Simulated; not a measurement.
# V_S in MgS: formation energy and charge states

An S vacancy (V_S) in MgS (F4̄3m), in a supercell of 54 atoms. The total energies were computed with r²SCAN. Zero on the horizontal axis is the valence edge.

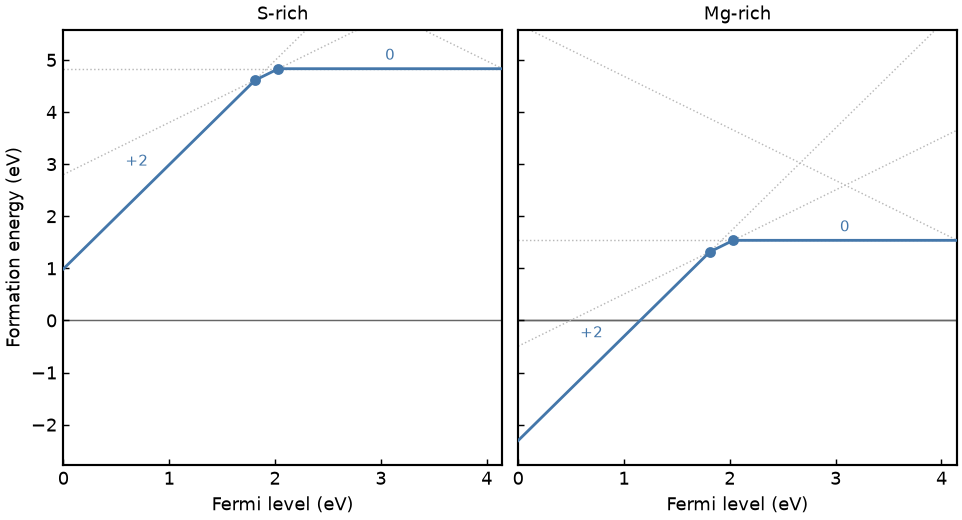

As the Fermi level rises through the gap, the lowest state goes +2 → +1 → 0. The transition levels are ε(+2/+1) = 1.81 eV and ε(+1/0) = 2.03 eV, counted from the valence edge. ε(0/−1) lies less than 0.2 eV outside the gap, too little to rule it out inside. The range of +1 is narrower than the shift that the finite-size corrections give these levels, so it is uncertain. Going from S-rich to Mg-rich conditions lowers all formation energies by 3.29 eV and leaves the transition levels where they are. Dotted lines continue the other charge states. Under Mg-rich conditions the energy falls below zero for some positions of the Fermi level, where the crystal would take up the defect by itself. Compounds other than the host aren't considered in these limits. Charge states from +2 to −1 were run. Charged states carry corrections for the periodic images and the potential's zero, of up to 0.72 eV. The gap is 4.14 eV in r²SCAN, as a rule still less than the measured one. The host's structure is taken as given; whether MgS has it at room conditions isn't tested.

Measured cost of this study's runs, whether or not they are used above, all on 4 threads of Intel Xeon Platinum 8259CL at 2.50GHz (Skylake/Cascade Lake), shared host:

| run | level | formula | atoms | charge | k-mesh | cutoff | runs | wall time |
| --- | --- | --- | --- | --- | --- | --- | --- | --- |
| relaxation of atoms | r2SCAN, spin-polarised | Mg27S26 | 53 | -1 | 1×1×1 | 500 eV | 1 | 12 min |
| relaxation of atoms | r2SCAN | Mg27S26 | 53 | 0 | 1×1×1 | 500 eV | 1 | 1.7 min |
| relaxation of atoms | r2SCAN, spin-polarised | Mg27S26 | 53 | +1 | 1×1×1 | 500 eV | 1 | 4.6 min |
| relaxation of atoms | r2SCAN | Mg27S26 | 53 | +2 | 1×1×1 | 500 eV | 1 | 2.8 min |
| relaxation of atoms and bands | r2SCAN | MgS | 2 | 0 | 3×3×3 | 500 eV | 1 | 5.6 s |
| SCF and fields at the nuclei, from a saved state | r2SCAN, spin-polarised | Mg27S26 | 53 | -1 | 2×2×2 | 500 eV | 1 | 6.3 min |
| SCF, from a saved state | r2SCAN | Mg27S26 | 53 | 0 | 2×2×2 | 500 eV | 4 | 1.9 to 2.3 min each |
| SCF and fields at the nuclei, from a saved state | r2SCAN, spin-polarised | Mg27S26 | 53 | +1 | 2×2×2 | 500 eV | 1 | 6.5 min |
| SCF, from a saved state | r2SCAN | Mg27S26 | 53 | +2 | 2×2×2 | 500 eV | 1 | 2.2 min |
| SCF and bands | r2SCAN | MgS | 2 | 0 | 6×6×6 | 500 eV | 1 | 4.5 s |
| place-levels (post-processing) | r2SCAN | Mg27S26 | 53 | 0 | – | – | 1 | 0.65 s |

Each time is that of one step. Some steps read the files of earlier runs, which need not all be listed here.
